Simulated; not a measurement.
# Run report: BNH5Cl, nudged elastic band (part 2 of 2)

The same run, continued: BNH5Cl; RKS PBE-D4/def2-SVP. It belongs to a series of runs on one base structure; here: band between the two ends.

Geometry of the input (Å):
```
B  -0.0764  -0.1381  -0.1410
H  -0.0976  -0.3068  1.0719
H  0.9636  0.0725  -0.7301
N  -1.2785  -0.2308  -0.8348
H  -2.1790  -0.4000  -0.3846
H  -1.3495  -0.1087  -1.8462
Cl -0.1684  2.6530  1.7490
H  -0.1146  1.3598  1.5455
```

### Output, continued
```
NEB iter  44: max|band force component| = 1.549e-1 eV/Å  barrier→ = 0.8116 eV  barrier← = 1.5286 eV  CI = image 3  Δτ_max = 0.0447 Å  (154 SCF iters)
NEB iter  45: max|band force component| = 9.450e-2 eV/Å  barrier→ = 0.8116 eV  barrier← = 1.5286 eV  CI = image 3  Δτ_max = 0.0405 Å  (153 SCF iters)
NEB iter  46: max|band force component| = 4.659e-2 eV/Å  barrier→ = 0.8116 eV  barrier← = 1.5286 eV  CI = image 3  Δτ_max = 0.0440 Å  (152 SCF iters)
the calculation of the forces begins
reference -14758.01072093 eV, -542.3468906554 hartree; 17, 17 occupied and 54, 54 virtual orbitals, 811 factors
811 factors; their error is unknown
mean field -14756.48437940 eV, -542.2907986386 hartree, gradient 3.7e-6 eV, S^2 0.000000; 1 other end points of the search recorded, 0 dependent functions left out
the calculation of the forces begins
reference -14756.48440846 eV, -542.2907997066 hartree; 17, 17 occupied and 54, 54 virtual orbitals, 811 factors
NEB iter  47: max|band force component| = 2.772e-2 eV/Å  barrier→ = 0.8116 eV  barrier← = 1.5286 eV  CI = image 3  Δτ_max = 0.0000 Å  (338 SCF iters)
```

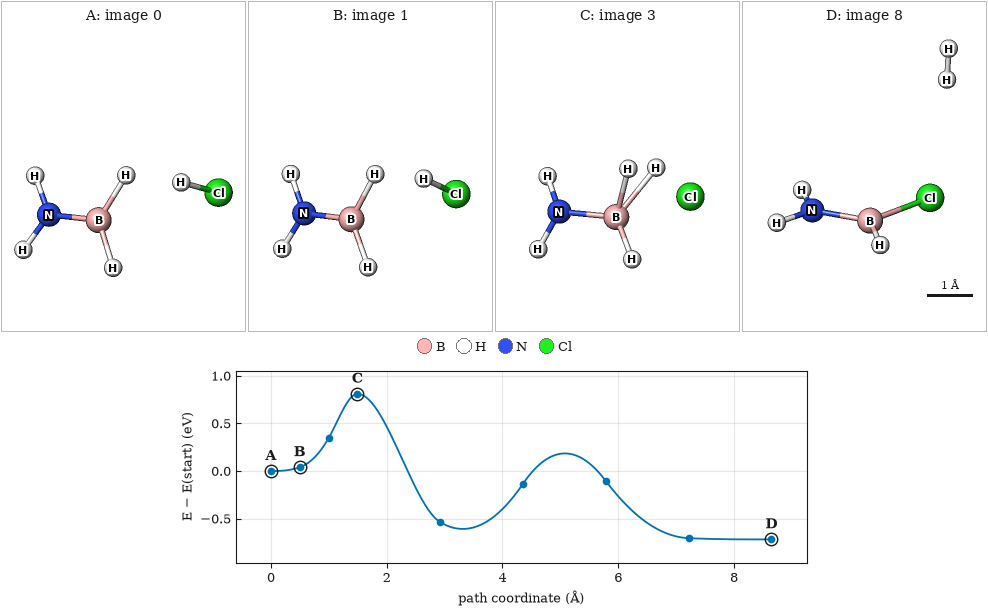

Figure 1. Images of the last band (counted from 0; ball-and-stick, seen at a tilt) above the energy along the path; the line is a cubic interpolation that uses the forces. The highest image is number 3, 0.812 eV above the start and 1.529 eV above the end (the climbing image); the end lies 0.717 eV below the start. The path is 8.65 Å long. The band converged in 47 iterations.

```
Total energy: -14756.59956371 eV, -542.2950315838 hartree
Atom 0 at    -0.106887     0.309987    -0.015989 Å, force     0.000002    -0.000001     0.000000 eV/Å
Atom 1 at     0.014297    -0.346552     1.169129 Å, force    -0.000000     0.000004    -0.000002 eV/Å
Atom 2 at     0.989874     0.312495    -0.521048 Å, force    -0.000001    -0.000000    -0.000002 eV/Å
Atom 3 at    -1.281385    -0.119309    -0.686850 Å, force    -0.000008     0.000009     0.000022 eV/Å
Atom 4 at    -2.203119    -0.075944    -0.251207 Å, force    -0.000000    -0.000007    -0.000011 eV/Å
Atom 5 at    -1.327436     0.004712    -1.698652 Å, force     0.000006    -0.000001    -0.000002 eV/Å
Atom 6 at    -0.253999     2.225191     1.036053 Å, force     0.000001     0.000002    -0.000001 eV/Å
Atom 7 at    -0.131545     0.590422     1.398264 Å, force     0.000001    -0.000007    -0.000005 eV/Å
Dipole moment:    -0.296037    -0.398425    -0.126263 e Å
this run last wrote the band of iteration 47 to [file]
```

### The last band as extended XYZ (Å, eV, eV/Å)
```
8
Properties=species:S:1:pos:R:3:forces:R:3 image=0 energy=-14757.41111
B    -0.0764   -0.1381   -0.1410   -0.0053  -0.0150  -0.0245
H    -0.0976   -0.3068    1.0719    0.0073   0.0052   0.0162
H     0.9636    0.0725   -0.7301   -0.0067   0.0024   0.0034
N    -1.2785   -0.2308   -0.8348   -0.0017   0.0107  -0.0079
H    -2.1790   -0.4000   -0.3846   -0.0017  -0.0018   0.0027
H    -1.3495   -0.1087   -1.8462    0.0086  -0.0018   0.0066
Cl   -0.1684    2.6530    1.7490   -0.0018   0.0085  -0.0001
H    -0.1146    1.3598    1.5455    0.0013  -0.0081   0.0036
8
Properties=species:S:1:pos:R:3:forces:R:3 image=1 energy=-14757.37095
B    -0.0456   -0.1212   -0.0865    0.0078  -0.0755  -0.0248
H    -0.0455   -0.3893    1.1132   -0.0115  -0.0213  -0.0199
H     0.9932    0.1358   -0.6559   -0.0030  -0.0665  -0.0464
N    -1.2580   -0.1650   -0.7665    0.0021  -0.0113  -0.0207
H    -2.1577   -0.3146   -0.3081    0.0082  -0.0597  -0.0190
H    -1.3403    0.0460   -1.7615   -0.0090   0.0146  -0.0161
Cl   -0.2658    2.5128    1.4313    0.0057   0.0984   0.1196
H    -0.1806    1.1965    1.4635   -0.0003   0.1213   0.0273
8
Properties=species:S:1:pos:R:3:forces:R:3 image=2 energy=-14757.06623
B    -0.0617    0.0356   -0.0407    0.0993  -0.6327  -0.0686
H    -0.0180   -0.3580    1.1443   -0.0632  -0.0688  -0.0880
H     0.9976    0.2809   -0.5659    0.0015  -0.1004  -0.1430
N    -1.2643   -0.1332   -0.7276    0.0057   0.0072  -0.0850
H    -2.1751   -0.1891   -0.2706    0.0428  -0.2026  -0.0115
H    -1.3268    0.0361   -1.7300   -0.0550   0.1360  -0.0599
Cl   -0.2756    2.2973    1.2072    0.0288   0.1323   0.4269
H    -0.1764    0.9313    1.4131   -0.0599   0.7291   0.0290
8
Properties=species:S:1:pos:R:3:forces:R:3 image=3 energy=-14756.59953
B    -0.1069    0.3100   -0.0160    0.0000   0.0000   0.0000
H     0.0143   -0.3466    1.1691    0.0000   0.0000   0.0000
H     0.9899    0.3125   -0.5210    0.0000   0.0000   0.0000
N    -1.2814   -0.1193   -0.6868    0.0000   0.0000   0.0000
H    -2.2031   -0.0759   -0.2512    0.0000   0.0000   0.0000
H    -1.3274    0.0047   -1.6987    0.0000   0.0000   0.0000
Cl   -0.2540    2.2252    1.0361    0.0000   0.0000   0.0000
H    -0.1315    0.5904    1.3983    0.0000   0.0000   0.0000
8
Properties=species:S:1:pos:R:3:forces:R:3 image=4 energy=-14757.94681
B    -0.1670    0.7865   -0.3211   -0.0202   0.1763  -0.1324
H     0.0528   -0.6581    1.6025    0.0234  -0.1306   0.1986
H     0.9191    0.3446   -0.6303   -0.0151   0.0888  -0.0738
N    -1.3391    0.1859   -0.7807    0.0151   0.0814  -0.0489
H    -2.2787    0.4741   -0.5063    0.0031   0.0977  -0.0587
H    -1.3119   -0.5795   -1.4516   -0.0221  -0.1424   0.0397
Cl   -0.2482    2.2744    0.6774   -0.0463   0.0255  -0.1173
H     0.0728    0.0731    1.8397    0.0621  -0.1968   0.1928
8
Properties=species:S:1:pos:R:3:forces:R:3 image=5 energy=-14757.54519
B    -0.0962    0.8380   -0.6454   -0.0069   0.0172  -0.0491
H    -0.1752   -0.7687    2.4322    0.0017   0.0098  -0.0086
H     0.9926    0.3996   -0.9459    0.0151   0.1162  -0.4693
N    -1.2936    0.1220   -0.8615   -0.0166  -0.0232   0.1030
H    -2.0880    0.1223   -0.2325   -0.3780   0.6860   0.1335
H    -1.5654   -0.2401   -1.7691    0.4111  -0.6825  -0.1781
Cl   -0.0964    2.4577    0.0954   -0.0247  -0.1352   0.4622
H     0.0219   -0.0297    2.3565   -0.0018   0.0117   0.0065
8
Properties=species:S:1:pos:R:3:forces:R:3 image=6 energy=-14757.51364
B    -0.1018    0.7774   -0.6466   -0.0025  -0.0187   0.0381
H    -0.1631   -0.6055    2.5099   -0.0044   0.0005   0.0140
H     0.9536    0.2179   -0.4474   -0.0251  -0.0959   0.4491
N    -1.2911    0.0677   -0.9309    0.0017   0.0326  -0.0864
H    -1.6724   -0.6236   -0.2911    0.3995  -0.6633  -0.1232
H    -2.0103    0.3901   -1.5679   -0.3806   0.6641   0.1511
Cl   -0.0573    2.5555   -0.5652    0.0159   0.0810  -0.4371
H     0.0421    0.1214    2.3689   -0.0045  -0.0003  -0.0056
8
Properties=species:S:1:pos:R:3:forces:R:3 image=7 energy=-14758.11521
B    -0.1257    0.6137   -0.6270   -0.0017  -0.0012   0.0005
H    -0.0722   -0.1414    2.7390    0.0008   0.0087   0.0042
H     0.9005   -0.0286   -0.5719   -0.0004  -0.0063  -0.0043
N    -1.3317    0.0202   -0.9984    0.0001  -0.0026  -0.0013
H    -1.4031   -0.9736   -1.2154    0.0053  -0.0071  -0.0231
H    -2.2142    0.5304   -1.0571   -0.0049   0.0060   0.0134
Cl   -0.0814    2.3483   -0.2217    0.0017  -0.0054   0.0098
H     0.0276    0.5320    2.3822   -0.0010   0.0078   0.0009
8
Properties=species:S:1:pos:R:3:forces:R:3 image=8 energy=-14758.12810
B    -0.1209    0.5193   -0.8435    0.0054   0.0066  -0.0070
H    -0.0157    0.2553    3.4611    0.0001   0.0047  -0.0063
H     0.9269    0.0223   -1.1973   -0.0077   0.0025   0.0059
N    -1.3459   -0.0287   -1.2217    0.0042  -0.0022   0.0014
H    -1.4106   -0.8647   -1.8028   -0.0039   0.0085   0.0066
H    -2.2458    0.3640   -0.9402    0.0021  -0.0059  -0.0041
Cl   -0.0848    1.9837    0.1740   -0.0001  -0.0105  -0.0015
H    -0.0034    0.6498    2.8002   -0.0002  -0.0039   0.0051
```

### Key numbers

```tsv
quantity	value
outcome	converged
highest image above the start	0.812 eV
highest image above the end	1.529 eV
hardware	1 thread of Arm Neoverse V2, 24 GiB of memory available, shared host
wall time	7.1 min
peak memory	0.12 GiB
```

### Remarks

Whether the highest image is a saddle point, and of what order, was not checked.
